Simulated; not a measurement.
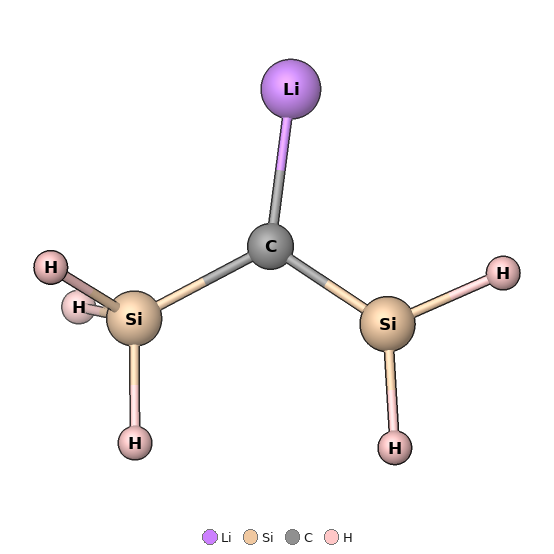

Depth is shown by fading: the farther an atom, the more it takes the colour of the background. The geometry was computed by an optimisation with PBE-D4/def2-SVP. No frequency run is at hand to confirm it as a minimum.

**List the symmetry elements and name the point group.**

It has 1 mirror plane, so the point group is Cs. The group has 2 operations. The geometry is achiral, and symmetry allows a dipole moment.

The calculation behind this (9 atoms in its input) took 35 s of wall time on 2 threads of Arm Neoverse V1. The host was shared with other jobs. The program was a development build.
